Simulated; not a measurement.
A series of calculations on GaH$_{2}$Cl

**1. Relaxation**

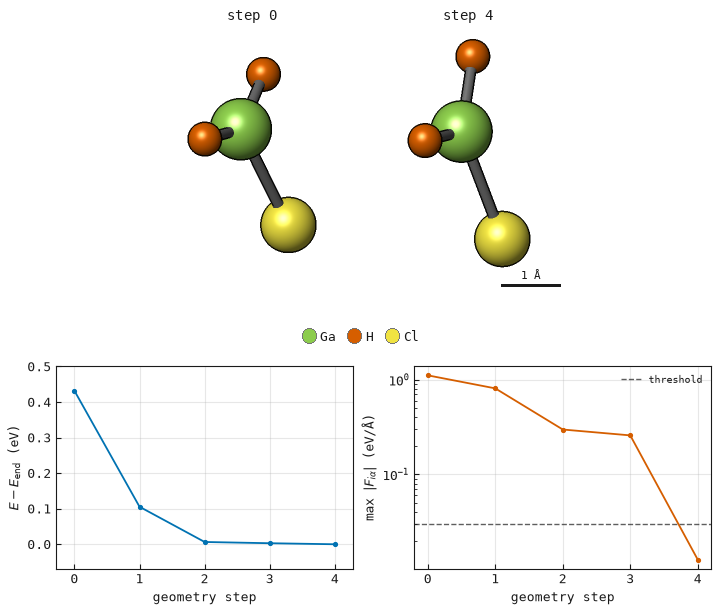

First and last geometry of a relaxation of GaH2Cl, with the history of the run. The picture is a ball-and-stick view, seen from a free direction.

The run was meant to prepare an end point of a later path (reaction) calculation, from a guessed geometry; whether the relaxed structure still is that end point isn't judged here.

Level of theory: RKS B3LYP/def2-SVP. Settings: no spin polarisation; force threshold 0.03 eV/Å; at most 50 steps.

Question: What do the curves and the structures tell?

Answer: It converged. The largest move after the best rigid fit is that of an H atom, 0.36 Å. Largest moves by element: H 0.36 Å, Cl 0.29 Å, Ga 0.18 Å. Among the contacts that change: Cl–Ga 2.207 → 2.171 Å, Ga–H 1.550 → 1.561 Å. Among the angles between lasting bonds that change: H–Ga–Cl 86.4° → 115.3°, H–Ga–H 148.6° → 129.4°, Cl–Ga–H 125.0° → 115.3°. The energy falls by 0.432 eV in 4 geometry steps. Largest force component: 1.1 eV/Å at the start, 0.013 eV/Å at the end.

```
step  E − E(0), eV  largest force component, eV/Å
   0        0.0000                         1.1136
   1       -0.3264                         0.8113
   2       -0.4255                         0.2983
   3       -0.4290                         0.2587
   4       -0.4319                         0.0126
```

**2. Relaxation**

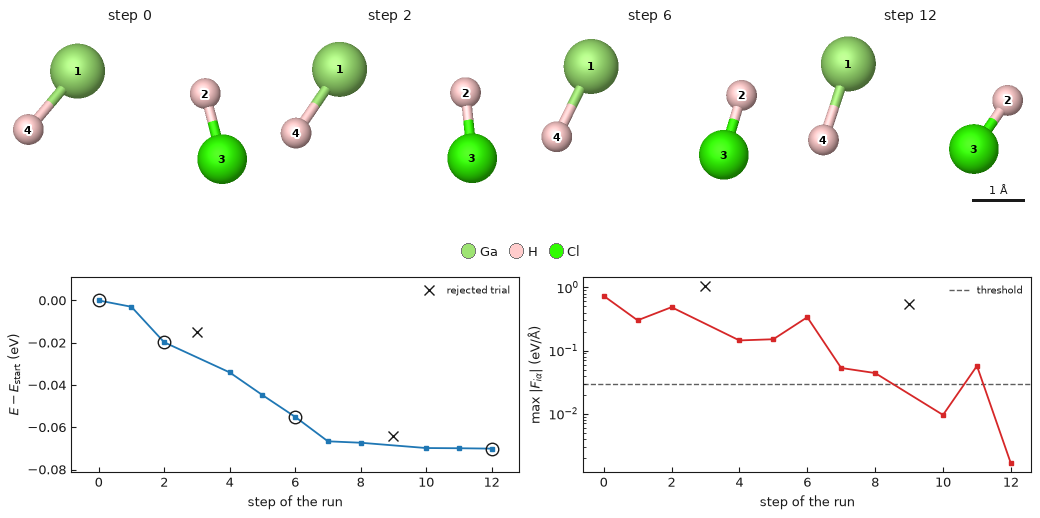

Frames of a relaxation of GaH$_{2}$Cl, marked on the history of the run. The picture is a ball-and-stick view, seen at a tilt.

The run was meant to prepare an end point of a later path (reaction) calculation, from a guessed geometry; whether the relaxed structure still is that end point isn't judged here.

All numbers below come from RKS B3LYP/def2-SVP. Set-up: no spin polarisation; force threshold 0.03 eV/Å; at most 50 steps.

Describe the path.

The energy falls by 0.070 eV in 10 accepted moves (12 points after the start). The largest force component goes from 0.74 to 0.0016 eV/Å. The line search rejected the trial steps at points 3, 9 of the run, counted from 0. The forces were under the threshold at step 10 (counted from 0), but the run went on from there. The largest move after the best rigid fit is that of Cl3, 0.63 Å. By element the largest moves are Cl 0.63 Å, H 0.49 Å, Ga 0.23 Å. Some distances before and after: Ga1–Cl3 3.442 → 3.065 Å, H2–Cl3 1.336 → 1.292 Å, Ga1–H4 1.683 → 1.689 Å. Cost: 21 s on 1 thread of Arm Neoverse V1, on a shared host, peak memory 0.11 GiB. From step 0 to 2: Cl3 moves most (0.22 Å), energy −0.020 eV. From step 2 to 6: H2 moves most (0.35 Å), energy −0.035 eV. From step 6 to 12: Cl3 moves most (0.23 Å), energy −0.015 eV.

| step | E − E(0), eV | largest force component, eV/Å | note |
| --- | --- | --- | --- |
| 0 | 0.0000 | 0.7360 |  |
| 1 | -0.0030 | 0.3014 |  |
| 2 | -0.0198 | 0.4865 |  |
| 3 | -0.0150 | 1.0678 | rejected |
| 4 | -0.0340 | 0.1447 |  |
| 5 | -0.0447 | 0.1511 |  |
| 6 | -0.0551 | 0.3375 |  |
| 7 | -0.0666 | 0.0529 |  |
| 8 | -0.0673 | 0.0440 |  |
| 9 | -0.0640 | 0.5395 | rejected |
| 10 | -0.0698 | 0.0095 |  |
| 11 | -0.0699 | 0.0571 |  |
| 12 | -0.0701 | 0.0016 |  |

Limits of the set-up: the start holds two separate molecules, 2.8 Å apart at their closest, whose relative position is a soft coordinate and is computed without a dispersion correction.

**3. Path**

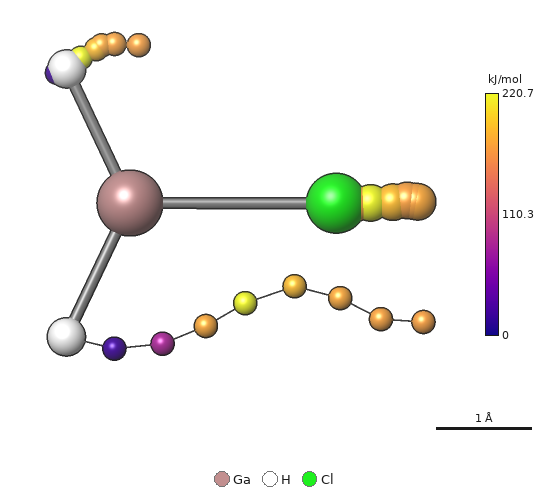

A search for the minimum-energy path of GaH$_{2}$Cl by the nudged elastic band. Images are numbered from 0 (start) to 8 (end). The start is drawn whole; smaller spheres mark the moving atoms (H, Cl) in the later images, joined by lines and coloured by the energy of the image relative to the start. A ball-and-stick model, seen face on.

Level of theory: RKS B3LYP/def2-SVP.

Input file:
```yaml
crystal:
  periodic: [false, false, false]
  atoms:
    - { symbol: Ga, position_ang: [0.293168, 0.0, 0.354709] }
    - { symbol: H, position_ang: [0.152212, 0.0, 1.909547] }
    - { symbol: Cl, position_ang: [2.331094, 0.0, -0.392889] }
    - { symbol: H, position_ang: [-0.818774, 0.0, -0.741167] }
basis:
  gaussian: { orbitals: def2-SVP }
hamiltonian:
  xc: b3lyp
neb:
  order_check: false
  images: 7
  f_tol: 0.03
  max_iterations: 60
  final_atoms:
    - { symbol: Ga, position_ang: [-1.14402573, 0.0, 0.14468741] }
    - { symbol: H, position_ang: [1.8613585, 0.0, 1.87363098] }
    - { symbol: Cl, position_ang: [1.88976503, 0.0, 0.58180996] }
    - { symbol: H, position_ang: [-0.64939781, 0.0, -1.46992835] }
  initial_path:
    images:
      - { positions_ang: [[0.293168, 0.0, 0.354709], [0.152212, 0.0, 1.909547], [2.331094, 0.0, -0.392889], [-0.818774, 0.0, -0.741167]] }
      - { positions_ang: [[0.21987651, 0.0, 0.26603087], [0.34160678, 0.0, 1.811736], [2.35019529, 0.0, -0.19543831], [-0.95397858, 0.0, -0.75212857]] }
      - { positions_ang: [[0.14658501, 0.0, 0.17735274], [0.53100156, 0.0, 1.71392501], [2.36929659, 0.0, 0.00201238], [-1.08918317, 0.0, -0.76309014]] }
      - { positions_ang: [[0.07329352, 0.0, 0.08867462], [0.72039635, 0.0, 1.61611401], [2.38839788, 0.0, 0.19946308], [-1.22438775, 0.0, -0.7740517]] }
      - { positions_ang: [[2.03e-06, 0.0, -3.51e-06], [0.90979113, 0.0, 1.51830302], [2.40749918, 0.0, 0.39691377], [-1.35959234, 0.0, -0.78501327]] }
      - { positions_ang: [[-0.28600491, 0.0, 0.03616922], [1.14768297, 0.0, 1.60713501], [2.27806564, 0.0, 0.44313782], [-1.1820437, 0.0, -0.95624204]] }
      - { positions_ang: [[-0.57201185, 0.0, 0.07234195], [1.38557482, 0.0, 1.695967], [2.14863211, 0.0, 0.48936186], [-1.00449507, 0.0, -1.12747081]] }
      - { positions_ang: [[-0.85801879, 0.0, 0.10851468], [1.62346666, 0.0, 1.78479899], [2.01919857, 0.0, 0.53558591], [-0.82694644, 0.0, -1.29869958]] }
      - { positions_ang: [[-1.14402573, 0.0, 0.14468741], [1.8613585, 0.0, 1.87363098], [1.88976503, 0.0, 0.58180996], [-0.64939781, 0.0, -1.46992835]] }
```

Run as
```bash
dft run input.yaml --threads 1 --pin off --max-ram 2048MiB --backend cpu --events-out ev --progress --plain --runs-dir out
```

Q: Describe the path and its energy.

A: Breaking: Cl–Ga (2.17 → 3.07 Å), Ga–H (1.56 → 3.47 Å). Forming: Cl–H (3.17 → 1.29 Å). The energy climbs by 220.7 kJ/mol to image 4 and then falls by 49.8 kJ/mol, so the end point sits at +170.9 kJ/mol. The band converged in 11 iterations, with a climbing image at the top. At the top, the vibrational analysis gives one imaginary mode (920i cm⁻¹), as a transition state must have.
